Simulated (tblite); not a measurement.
Geometry relaxation of C11H20O2 (part 1 of 2)

- system: C11H20O2
- method: GFN2-xTB geometry optimisation, gas phase (tblite 0.8.0)

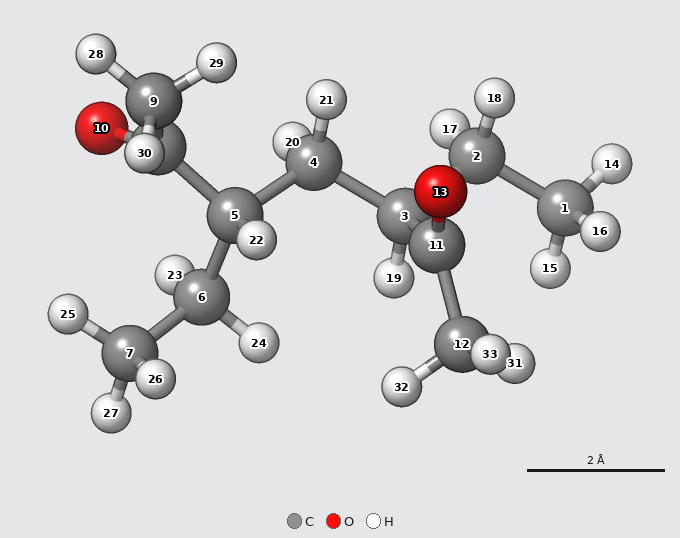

Fig. 1: The input geometry (ball-and-stick view, seen at a tilt; atoms are numbered from 1 in the order of the input). Bond lengths as drawn: C–C 1.50 to 1.56 Å, C–H 1.08 to 1.10 Å and C–O 1.23 to 1.24 Å.

Input
```
{"job": {"xc": "GFN2-xTB", "basis": "xTB", "kind": "relax"}, "charge": 0, "multiplicity": 1}
C      3.595700    -0.746400     1.273700
C      2.693400    -0.649200     0.031800
C      1.249600    -0.290400     0.372600
C      0.368100    -0.411900    -0.904900
C     -1.122100    -0.067800    -0.702400
C     -1.859600    -1.057400     0.206800
C     -3.291300    -0.633100     0.490400
C     -1.754000    -0.026300    -2.093900
C     -1.837700     1.310600    -2.772600
O     -2.166200    -1.052200    -2.654100
C      1.164900     1.138200     0.903800
C      0.853100     1.302000     2.372300
O      1.323700     2.118500     0.183900
H      4.590500    -1.091200     0.989600
H      3.174400    -1.440300     2.006400
H      3.697100     0.232400     1.770400
H      2.722600    -1.622700    -0.462700
H      3.128400     0.073000    -0.652100
H      0.867200    -0.969700     1.143500
H      0.450600    -1.445800    -1.270100
H      0.785900     0.225300    -1.681700
H     -1.219000     0.941600    -0.281100
H     -1.850000    -2.053600    -0.217300
H     -1.343000    -1.138500     1.170300
H     -3.894200    -0.613800    -0.414900
H     -3.335000     0.357400     0.955400
H     -3.757000    -1.337600     1.189800
H     -2.309300     1.204800    -3.753000
H     -0.837400     1.726100    -2.904300
H     -2.450800     1.990100    -2.162000
H      1.580500     0.743200     2.971600
H     -0.160800     0.954300     2.570500
H      0.924500     2.362200     2.642600
```

The first line tells a small driver script what to run in tblite; the rest is the geometry in Å.

Launch command:
```bash
OMP_NUM_THREADS=1 python <driver script> task.json out
```

Log
```
step      E/eV     max force
  0   -1139.58071    2.493
  1   -1139.60670    3.016
  2   -1139.67948    0.244
  3   -1139.68617    0.192
  4   -1139.70027    0.455
  5   -1139.70510    0.313
  6   -1139.70958    0.209
  7   -1139.71379    0.110
  8   -1139.71580    0.150
  9   -1139.71995    0.170
 10   -1139.72257    0.148
 11   -1139.72460    0.068
 12   -1139.72563    0.059
 13   -1139.72629    0.055
 14   -1139.72676    0.055
 15   -1139.72718    0.041
 16   -1139.72757    0.045
 17   -1139.72792    0.034
 18   -1139.72792    0.034
 19   -1139.72805    0.026
 20   -1139.72828    0.034
 21   -1139.72838    0.029
 22   -1139.72876    0.054
 23   -1139.72898    0.061
 24   -1139.72933    0.051
 25   -1139.72975    0.083
 26   -1139.73025    0.075
 27   -1139.73069    0.048
 28   -1139.73101    0.040
 29   -1139.73132    0.043
 30   -1139.73170    0.050
 31   -1139.73203    0.041
 32   -1139.73235    0.038
 33   -1139.73277    0.054
 34   -1139.73336    0.073
 35   -1139.73404    0.069
 36   -1139.73468    0.051
 37   -1139.73520    0.047
 38   -1139.73568    0.048
 39   -1139.73616    0.061
 40   -1139.73657    0.054
 41   -1139.73688    0.028
 42   -1139.73716    0.042
 43   -1139.73747    0.052
 44   -1139.73788    0.064
 45   -1139.73838    0.061
 46   -1139.73895    0.054
 47   -1139.73958    0.061
 48   -1139.74021    0.054
 49   -1139.74076    0.062
 50   -1139.74104    0.069
 51   -1139.74141    0.044
 52   -1139.74165    0.032
 53   -1139.74199    0.034
 54   -1139.74214    0.035
 55   -1139.74232    0.024
 56   -1139.74243    0.022
 57   -1139.74255    0.019
 58   -1139.74265    0.027
 59   -1139.74273    0.024
 60   -1139.74280    0.016
 61   -1139.74285    0.017
 62   -1139.74289    0.013
 63   -1139.74294    0.013
 64   -1139.74298    0.014
 65   -1139.74303    0.017
 66   -1139.74308    0.017
 67   -1139.74312    0.014
 68   -1139.74316    0.012
 69   -1139.74320    0.013
 70   -1139.74325    0.016
 71   -1139.74330    0.015
 72   -1139.74334    0.012
 73   -1139.74338    0.011
 74   -1139.74341    0.013
 75   -1139.74345    0.013
 76   -1139.74348    0.011
 77   -1139.74352    0.015
 78   -1139.74356    0.015
 79   -1139.74362    0.016
 80   -1139.74368    0.017
 81   -1139.74373    0.015
 82   -1139.74378    0.014
 83   -1139.74382    0.014
 84   -1139.74387    0.015
 85   -1139.74394    0.015
 86   -1139.74400    0.014
 87   -1139.74405    0.013
 88   -1139.74411    0.021
 89   -1139.74418    0.015
 90   -1139.74425    0.027
 91   -1139.74433    0.022
 92   -1139.74439    0.026
 93   -1139.74444    0.021
 94   -1139.74449    0.014
 95   -1139.74453    0.012
 96   -1139.74457    0.013
 97   -1139.74462    0.013
 98   -1139.74468    0.016
 99   -1139.74474    0.022
100   -1139.74482    0.025
101   -1139.74491    0.024
102   -1139.74502    0.022
103   -1139.74513    0.019
104   -1139.74522    0.016
105   -1139.74528    0.014
106   -1139.74532    0.011
107   -1139.74535    0.010
108   -1139.74538    0.013
109   -1139.74542    0.014
110   -1139.74547    0.013
111   -1139.74552    0.014
112   -1139.74557    0.010
113   -1139.74561    0.013
114   -1139.74565    0.014
115   -1139.74570    0.015
116   -1139.74575    0.016
117   -1139.74580    0.015
118   -1139.74585    0.019
119   -1139.74590    0.018
120   -1139.74593    0.012
121   -1139.74596    0.009
122   -1139.74598    0.008
123   -1139.74600    0.010
124   -1139.74602    0.012
125   -1139.74604    0.011
126   -1139.74607    0.008
127   -1139.74609    0.008
128   -1139.74611    0.011
129   -1139.74613    0.011
130   -1139.74615    0.010
131   -1139.74617    0.008
132   -1139.74619    0.010
133   -1139.74621    0.012
134   -1139.74622    0.010
135   -1139.74624    0.007
136   -1139.74626    0.007
137   -1139.74627    0.006
138   -1139.74628    0.007
139   -1139.74629    0.007
140   -1139.74630    0.006
141   -1139.74631    0.006
142   -1139.74632    0.006
143   -1139.74632    0.007
144   -1139.74634    0.007
145   -1139.74635    0.010
146   -1139.74637    0.009
147   -1139.74638    0.008
148   -1139.74640    0.007
149   -1139.74641    0.008
150   -1139.74643    0.009
151   -1139.74646    0.009
152   -1139.74648    0.012
153   -1139.74652    0.012
154   -1139.74656    0.013
155   -1139.74660    0.015
156   -1139.74662    0.018
157   -1139.74664    0.010
158   -1139.74666    0.008
159   -1139.74669    0.008
160   -1139.74670    0.007
161   -1139.74671    0.006
162   -1139.74672    0.006
163   -1139.74673    0.008
164   -1139.74674    0.008
165   -1139.74675    0.006
166   -1139.74676    0.011
167   -1139.74677    0.008
168   -1139.74678    0.010
169   -1139.74679    0.008
170   -1139.74680    0.007
171   -1139.74682    0.006
172   -1139.74683    0.009
173   -1139.74684    0.011
174   -1139.74685    0.007
175   -1139.74686    0.006
176   -1139.74687    0.007
177   -1139.74689    0.011
178   -1139.74690    0.010
179   -1139.74692    0.007
180   -1139.74694    0.008
181   -1139.74695    0.009
182   -1139.74697    0.011
183   -1139.74699    0.011
184   -1139.74700    0.009
185   -1139.74702    0.006
186   -1139.74703    0.007
187   -1139.74704    0.008
188   -1139.74705    0.007
189   -1139.74706    0.007
190   -1139.74707    0.006
191   -1139.74708    0.005
192   -1139.74708    0.005
193   -1139.74709    0.005
194   -1139.74710    0.004
195   -1139.74710    0.004
```

Trajectory as extended XYZ (Å, eV, eV/Å), 12 frames, from step=0 to step=195
```
33
Properties=species:S:1:pos:R:3:forces:R:3 step=0 energy=-1139.58071
C     3.5957   -0.7464    1.2737   -0.1970   0.3670   0.1760
C     2.6934   -0.6492    0.0318    0.5570  -0.3320   0.4440
C     1.2496   -0.2904    0.3726   -0.6660   0.3430  -0.2100
C     0.3681   -0.4119   -0.9049    0.1650  -0.4250   0.2940
C    -1.1221   -0.0678   -0.7024   -0.1050   0.2550  -0.1760
C    -1.8596   -1.0574    0.2068    0.2030   0.0910   0.3870
C    -3.2913   -0.6331    0.4904   -0.3480   0.0190   0.2700
C    -1.7540   -0.0263   -2.0939   -0.7960  -2.1240  -1.0340
C    -1.8377    1.3106   -2.7726   -0.2190   0.1270   0.0630
O    -2.1662   -1.0522   -2.6541    0.8200   1.8580   1.1280
C     1.1649    1.1382    0.9038    0.1770   1.2290  -0.8220
C     0.8531    1.3020    2.3723    0.2850   0.1890   0.0000
O     1.3237    2.1185    0.1839   -0.1330  -1.3210   0.7530
H     4.5905   -1.0912    0.9896   -0.1510   0.0400   0.0520
H     3.1744   -1.4403    2.0064    0.0960   0.0290  -0.1710
H     3.6971    0.2324    1.7704    0.0000  -0.3440  -0.2800
H     2.7226   -1.6227   -0.4627   -0.1550  -0.0100  -0.0510
H     3.1284    0.0730   -0.6521   -0.1110   0.2230  -0.1010
H     0.8672   -0.9697    1.1435    0.1290   0.0050  -0.1140
H     0.4506   -1.4458   -1.2701   -0.1240   0.1650   0.0900
H     0.7859    0.2253   -1.6817    0.0410   0.1960   0.0530
H    -1.2190    0.9416   -0.2811    0.1740  -0.0890   0.0420
H    -1.8500   -2.0536   -0.2173   -0.0390  -0.1430  -0.3590
H    -1.3430   -1.1385    1.1703    0.0700   0.1370  -0.0930
H    -3.8942   -0.6138   -0.4149    0.0840  -0.0020  -0.0210
H    -3.3350    0.3574    0.9554    0.0910  -0.1300  -0.1350
H    -3.7570   -1.3376    1.1898    0.0990   0.1250  -0.1900
H    -2.3093    1.2048   -3.7530    0.0970  -0.0340   0.1570
H    -0.8374    1.7261   -2.9043   -0.1460   0.0550   0.1660
H    -2.4508    1.9901   -2.1620    0.3490  -0.1500  -0.1730
H     1.5805    0.7432    2.9716   -0.3400  -0.0090  -0.1130
H    -0.1608    0.9543    2.5705    0.1630  -0.0970   0.0500
H     0.9245    2.3622    2.6426   -0.0680  -0.2410  -0.0810
33
Properties=species:S:1:pos:R:3:forces:R:3 step=17 energy=-1139.72792
C     3.5689   -0.7320    1.2737    0.0090   0.0000  -0.0060
C     2.6742   -0.6486    0.0427    0.0170   0.0030  -0.0010
C     1.2164   -0.2886    0.3760    0.0180   0.0130   0.0160
C     0.3623   -0.4180   -0.8919    0.0050  -0.0010   0.0000
C    -1.1184   -0.0493   -0.6900   -0.0080   0.0020  -0.0280
C    -1.8435   -1.0474    0.2168   -0.0050   0.0070  -0.0110
C    -3.2824   -0.6254    0.4906   -0.0020   0.0020   0.0030
C    -1.7537   -0.0587   -2.0775   -0.0050  -0.0020  -0.0310
C    -1.8371    1.2873   -2.7467    0.0030   0.0060   0.0090
O    -2.1269   -1.0744   -2.6077    0.0170   0.0050   0.0180
C     1.1666    1.1474    0.8781   -0.0070  -0.0020   0.0210
C     0.8604    1.3036    2.3454   -0.0070  -0.0020  -0.0080
O     1.3588    2.0875    0.1489    0.0170   0.0100  -0.0110
H     4.5597   -1.0763    0.9864    0.0000  -0.0030   0.0050
H     3.1639   -1.4346    2.0004    0.0000   0.0170  -0.0090
H     3.6776    0.2413    1.7472   -0.0210  -0.0050  -0.0080
H     2.6824   -1.6117   -0.4722   -0.0020  -0.0030   0.0050
H     3.0680    0.1034   -0.6435    0.0110  -0.0020  -0.0110
H     0.8566   -0.9672    1.1523   -0.0080  -0.0060  -0.0080
H     0.4207   -1.4415   -1.2663   -0.0020  -0.0110  -0.0060
H     0.7935    0.2448   -1.6455   -0.0180   0.0050  -0.0100
H    -1.1803    0.9601   -0.2722    0.0000  -0.0190   0.0130
H    -1.8419   -2.0196   -0.2794   -0.0040  -0.0060   0.0230
H    -1.3113   -1.1432    1.1645   -0.0140  -0.0070  -0.0020
H    -3.8573   -0.6063   -0.4322    0.0120   0.0010  -0.0030
H    -3.3197    0.3660    0.9392    0.0180   0.0000   0.0090
H    -3.7548   -1.3288    1.1719   -0.0190   0.0060   0.0020
H    -2.2835    1.1954   -3.7342    0.0250  -0.0060   0.0220
H    -0.8384    1.7113   -2.8336   -0.0100   0.0090   0.0190
H    -2.4330    1.9637   -2.1376   -0.0070  -0.0060  -0.0020
H     1.5589    0.7128    2.9341   -0.0210   0.0100   0.0020
H    -0.1435    0.9297    2.5419    0.0070   0.0060  -0.0040
H     0.9199    2.3490    2.6391    0.0000  -0.0190  -0.0090
33
Properties=species:S:1:pos:R:3:forces:R:3 step=35 energy=-1139.73404
C     3.5681   -0.7186    1.2641   -0.0070   0.0090  -0.0020
C     2.6838   -0.6563    0.0253   -0.0020  -0.0060   0.0020
C     1.2286   -0.2927    0.3629    0.0010   0.0150   0.0110
C     0.3633   -0.4268   -0.8962    0.0090  -0.0060   0.0160
C    -1.1177   -0.0705   -0.6781    0.0000   0.0190  -0.0260
C    -1.8506   -1.0628    0.2282    0.0310  -0.0070  -0.0050
C    -3.2811   -0.6080    0.4945    0.0090  -0.0180  -0.0100
C    -1.7416   -0.0683   -2.0704   -0.0580  -0.0260  -0.0240
C    -1.8315    1.2893   -2.7146    0.0040   0.0090  -0.0060
O    -2.0970   -1.0799   -2.6210    0.0250   0.0460   0.0450
C     1.1846    1.1449    0.8657   -0.0150  -0.0440   0.0440
C     0.8377    1.3033    2.3245   -0.0030   0.0020  -0.0100
O     1.4121    2.0842    0.1465    0.0090   0.0090  -0.0470
H     4.5651   -1.0586    0.9943   -0.0040   0.0070   0.0210
H     3.1542   -1.4112    1.9951    0.0270  -0.0170  -0.0090
H     3.6543    0.2614    1.7276    0.0300   0.0100  -0.0140
H     2.6933   -1.6272   -0.4743   -0.0070  -0.0110   0.0050
H     3.0778    0.0840   -0.6738    0.0010   0.0080   0.0150
H     0.8713   -0.9701    1.1423   -0.0080   0.0110  -0.0150
H     0.4278   -1.4486   -1.2759   -0.0080  -0.0030   0.0120
H     0.7764    0.2419   -1.6558    0.0010  -0.0070   0.0170
H    -1.1839    0.9346   -0.2508    0.0230   0.0070  -0.0140
H    -1.8578   -2.0397   -0.2569   -0.0420  -0.0030  -0.0430
H    -1.3238   -1.1670    1.1774    0.0190   0.0320   0.0270
H    -3.8399   -0.5606   -0.4367   -0.0180   0.0020  -0.0070
H    -3.2944    0.3793    0.9547    0.0070  -0.0230   0.0040
H    -3.7840   -1.3059    1.1591   -0.0060   0.0050   0.0100
H    -2.2091    1.2057   -3.7309    0.0070  -0.0010   0.0210
H    -0.8473    1.7536   -2.7246   -0.0150   0.0160   0.0180
H    -2.4943    1.9262   -2.1305    0.0090  -0.0250  -0.0160
H     1.5121    0.7057    2.9342   -0.0230   0.0020  -0.0080
H    -0.1760    0.9426    2.4921    0.0100   0.0000  -0.0040
H     0.9024    2.3479    2.6201   -0.0050  -0.0130  -0.0100
33
Properties=species:S:1:pos:R:3:forces:R:3 step=53 energy=-1139.74199
C     3.5957   -0.7013    1.2597   -0.0040   0.0020  -0.0030
C     2.6978   -0.6807    0.0281   -0.0080   0.0010   0.0000
C     1.2417   -0.3179    0.3629   -0.0010   0.0020  -0.0010
C     0.3711   -0.4580   -0.8928    0.0030  -0.0050   0.0070
C    -1.1041   -0.0771   -0.6715    0.0080   0.0000  -0.0090
C    -1.8544   -1.0668    0.2232    0.0120   0.0000  -0.0050
C    -3.2759   -0.5914    0.5037    0.0050  -0.0020   0.0080
C    -1.7316   -0.0571   -2.0607   -0.0320   0.0100   0.0030
C    -1.8361    1.3106   -2.6780   -0.0020   0.0220  -0.0040
O    -2.0911   -1.0614   -2.6202    0.0140   0.0020  -0.0080
C     1.1958    1.1255    0.8448    0.0070  -0.0040   0.0020
C     0.7868    1.3082    2.2830    0.0010   0.0010  -0.0010
O     1.4665    2.0501    0.1203   -0.0080  -0.0040   0.0000
H     4.5954   -1.0307    0.9872    0.0020   0.0040  -0.0040
H     3.2084   -1.3844    2.0136   -0.0150  -0.0030  -0.0100
H     3.6740    0.2916    1.6966    0.0000   0.0030  -0.0010
H     2.7123   -1.6621   -0.4507    0.0010   0.0000   0.0110
H     3.0808    0.0506   -0.6865   -0.0020  -0.0130  -0.0050
H     0.8787   -0.9868    1.1467    0.0150   0.0090   0.0020
H     0.4187   -1.4850   -1.2602   -0.0010   0.0010   0.0090
H     0.7884    0.1967   -1.6625    0.0030  -0.0130   0.0140
H    -1.1507    0.9270   -0.2390   -0.0030  -0.0060  -0.0060
H    -1.8872   -2.0323   -0.2841   -0.0100  -0.0040   0.0020
H    -1.3254   -1.1951    1.1690    0.0030  -0.0030  -0.0020
H    -3.8401   -0.5061   -0.4221    0.0120  -0.0100  -0.0010
H    -3.2696    0.3812    0.9931    0.0100   0.0080   0.0020
H    -3.7903   -1.2963    1.1520   -0.0050  -0.0100   0.0060
H    -2.0915    1.2371   -3.7320    0.0000   0.0060   0.0080
H    -0.9023    1.8539   -2.5527   -0.0080   0.0000  -0.0020
H    -2.6176    1.8647   -2.1586    0.0110  -0.0010  -0.0160
H     1.4185    0.7009    2.9273   -0.0040   0.0030   0.0030
H    -0.2409    0.9707    2.4072    0.0010   0.0000   0.0000
H     0.8612    2.3536    2.5711   -0.0060   0.0040   0.0010
```

Run time: the GFN2-xTB geometry optimisation behind this (33 atoms in its input) took 2.5 s (wall time) on one thread of Arm Neoverse V1. The host was shared, so the time is rough.
